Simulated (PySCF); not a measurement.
# One shape, several levels: CH3S− (SMILES C[S-])

Wanted: a comparison of 6 runs (B3LYP/STO-3G, M06-2X/STO-3G, UPBE0/STO-3G, UMP2/STO-3G, NEVPT2(2,2)/STO-3G, UCCSD(T)/STO-3G) of CH3S−. The job is set up through a Python script.

The calculation is run with PySCF 2.14.0.

3 further runs of the same task are left out: 3 set aside as unsound or not needed.

## 1. The molecule

CH3S−: 5 atoms, total charge -1, spin state singlet. As SMILES, `C[S-]`. The C1–H3 distance was set to 2.413 Å, away from the relaxed value. At this shape a bond of the SMILES string is far longer than usual.

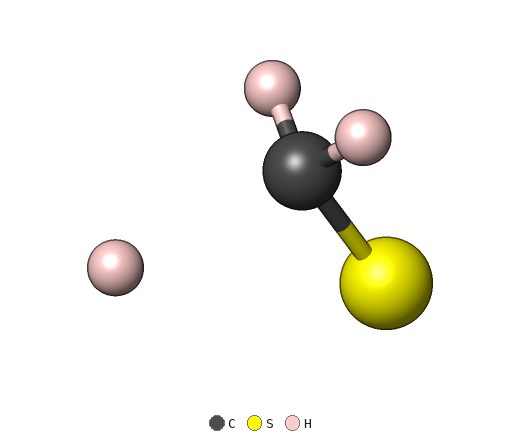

Viewed from a chosen angle; carbon dark grey, sulfur yellow, hydrogen pink.

## 2. The energy at B3LYP/STO-3G (run 1)

run.py

```python
from pyscf import gto, dft

molecule = gto.Mole()
molecule.atom = '''
C    0.069171   0.857442  -0.942641
S    1.624321   0.499382  -1.786441
H   -0.264190  -0.667200   0.897190
H   -0.775159   0.756142  -1.634481
H    0.073191   1.880692  -0.547761
'''
molecule.spin = 0
molecule.verbose = 4
molecule.basis = 'sto-3g'
molecule.max_memory = 1860
molecule.charge = -1
molecule.build()

mf = dft.RKS(molecule, xc='b3lyp')
mf.grids.level = 5
mf.conv_tol = 1e-10
mf.kernel()
if not mf.converged:
    mf = mf.newton().run(mf.mo_coeff, mf.mo_occ)

etot = mf.e_tot
print(f'total energy: {etot:.8f} hartree')
```

Started as:

```
$ OMP_NUM_THREADS=1 python run.py
```

Output:

```text
PySCF version 2.14.0

[... 73 lines left out ...]
converged SCF energy = -432.870526123929
total energy: -432.87052612 hartree
```

Run time: 2.8 s. Hardware: 1 thread of Intel Xeon 6975P-C (Granite Rapids), shared host; peak memory 0.19 GiB.

## 3. A single-point energy at M06-2X/STO-3G (run 2)

job.py

```python
from pyscf import gto, dft

molecule = gto.Mole()
molecule.atom = '''
C    0.069171   0.857442  -0.942641
S    1.624321   0.499382  -1.786441
H   -0.264190  -0.667200   0.897190
H   -0.775159   0.756142  -1.634481
H    0.073191   1.880692  -0.547761
'''
molecule.basis = 'sto-3g'
molecule.charge = -1
molecule.verbose = 4
molecule.max_memory = 1860
molecule.build()

myscf = dft.RKS(molecule, xc='m06-2x')
myscf.conv_tol = 1e-10
myscf.grids.level = 5
myscf.kernel()
if not myscf.converged:
    myscf = myscf.newton().run(myscf.mo_coeff, myscf.mo_occ)

e_final = myscf.e_tot
print('Final energy', e_final)
```

Started as:

```
$ OMP_NUM_THREADS=1 python job.py
```

Output:

```text
PySCF version 2.14.0

[... 74 lines left out ...]
converged SCF energy = -432.843021827564
Final energy -432.8430218275643
```

It took 4.2 s on 1 thread of Intel Xeon 6975P-C (Granite Rapids), shared host; peak memory 0.18 GiB.

Run 3 isn't shown in full; the table further down has it.

## 4. The energy at UMP2/STO-3G (run 4)

calc.py

```python
from pyscf import gto, mp

mol = gto.M(
    atom=[
    ('C', (0.069171, 0.857442, -0.942641)),
    ('S', (1.624321, 0.499382, -1.786441)),
    ('H', (-0.264190, -0.667200, 0.897190)),
    ('H', (-0.775159, 0.756142, -1.634481)),
    ('H', (0.073191, 1.880692, -0.547761)),
],
    max_memory=1860,
    charge=-1,
    basis='sto-3g',
    verbose=3,
)

mf = mol.UHF()
mf.conv_tol = 1e-10
mf.kernel()
if not mf.converged:
    mf = mf.newton().run(mf.mo_coeff, mf.mo_occ)
for _ in range(3):
    mo, _, stable, _ = mf.stability(return_status=True)
    if stable:
        break
    mf.kernel(mf.make_rdm1(mo, mf.mo_occ))

pt = mp.MP2(mf, frozen=6).run()
e_final = pt.e_tot
print('Final energy', e_final)
```

Started as:

```
$ OMP_NUM_THREADS=1 python calc.py
```

Output:

```text
converged SCF energy = -431.859968600487  <S^2> = 3.4518166e-11  2S+1 = 1
<class 'pyscf.scf.uhf.UHF'> wavefunction has an internal instability
converged SCF energy = -431.94583505722  <S^2> = 0.93898853  2S+1 = 2.180815
<class 'pyscf.scf.uhf.UHF'> wavefunction is stable in the internal stability analysis
E(UMP2) = -432.012166754818  E_corr = -0.0663316975982475
E(SCS-UMP2) = -432.015653116816  E_corr = -0.06981805959615
Final energy -432.01216675481845
```

Wall time 0.79 s (1 thread of Intel Xeon 6975P-C (Granite Rapids), shared host); peak memory 0.11 GiB.

Run 5 isn't shown in full; the table further down has it.

## 5. A single-point energy at UCCSD(T)/STO-3G (run 6)

calc.py

```python
from pyscf import gto, scf, cc

mol = gto.M(
    atom='''
C        0.069171       0.857442      -0.942641
S        1.624321       0.499382      -1.786441
H       -0.264190      -0.667200       0.897190
H       -0.775159       0.756142      -1.634481
H        0.073191       1.880692      -0.547761
''',
    basis='sto-3g',
    spin=0,
    verbose=3,
    max_memory=1860,
    charge=-1,
)

mf = scf.UHF(mol)
mf.conv_tol = 1e-10
mf.kernel()
if not mf.converged:
    mf = mf.newton().run(mf.mo_coeff, mf.mo_occ)
for _ in range(3):
    mo, _, stable, _ = mf.stability(return_status=True)
    if stable:
        break
    mf.kernel(mf.make_rdm1(mo, mf.mo_occ))

mycc = cc.CCSD(mf, frozen=6)
mycc.kernel()
e_t = mycc.ccsd_t()
energy = mycc.e_tot + e_t
print(f'total energy: {energy:.8f} hartree')
```

Started as:

```
$ OMP_NUM_THREADS=1 python calc.py
```

Output:

```text
converged SCF energy = -431.859968600487  <S^2> = 3.4518166e-11  2S+1 = 1
<class 'pyscf.scf.uhf.UHF'> wavefunction has an internal instability
converged SCF energy = -431.94583505722  <S^2> = 0.93898853  2S+1 = 2.180815
<class 'pyscf.scf.uhf.UHF'> wavefunction is stable in the internal stability analysis
E(UCCSD) = -432.0414675931441  E_corr = -0.09563253592388163
UCCSD(T) correction = -0.001983631739569
total energy: -432.04345122 hartree
```

Run time: 1 s. Hardware: 1 thread of Intel Xeon 6975P-C (Granite Rapids), shared host; peak memory 0.11 GiB.

## 6. Overview of the runs

```
run               level  follow instability  integration grid  energy (Eh)  HOMO energy (eV)  LUMO energy (eV)  HOMO–LUMO gap (eV)  wall time
  1        B3LYP/STO-3G                   –                 5  -432.870526              5.59              8.32                2.73      2.8 s
  2       M06-2X/STO-3G                   –                 5  -432.843022              4.58              9.28                4.69      4.2 s
  3        UPBE0/STO-3G                 yes                 5  -432.694064              5.72              9.38                3.65       18 s
  4         UMP2/STO-3G                 yes                 –  -432.012167              3.83             13.63                9.80     0.79 s
  5  NEVPT2(2,2)/STO-3G                   –                 –  -432.021731              3.50             11.34                7.84     0.58 s
  6     UCCSD(T)/STO-3G                 yes                 –  -432.043451              3.83             13.63                9.80        1 s
```

## 7. What came out

| quantity | value |
| --- | --- |
| run 6: total energy | -432.04345 Eh |
| run 6: HOMO energy (Hartree–Fock orbitals) | 3.83 eV |
| run 6: LUMO energy (Hartree–Fock orbitals) | 13.63 eV |
| run 6: HOMO–LUMO gap (to an unbound level, set by the basis) | 9.80 eV |
| run 6: correlation energy (6 core orbitals frozen) | -97.6 mEh |
| run 6: (T) correction | -1.98 mEh |
| run 6: ⟨S²⟩ of the reference determinant | 0.939 |
| run 6: T1 diagnostic | 0.052 |

What this shows: Over runs 1, 2, 3 the HOMO–LUMO gap runs from 2.73 eV (B3LYP/STO-3G) to 4.69 eV (M06-2X/STO-3G). The empty levels of an anion lie above zero and hang on the basis. Totals of different functionals can't be ranked against each other. In runs 1, 2, 3, 4, 5, 6 the HOMO lies above zero, so the outermost electron may be held by the basis alone. In runs 1, 2, 3, 4, 5, 6 the basis is minimal, so the values are rough. Spin contamination of the reference: run 4 ⟨S²⟩ = 0.94, run 6 ⟨S²⟩ = 0.94, run 3 ⟨S²⟩ = 0.65. Where it is this large, the reference is a mixture of spin states, and values that rest on it are in doubt. All runs together took 27 s, the longest 18 s.
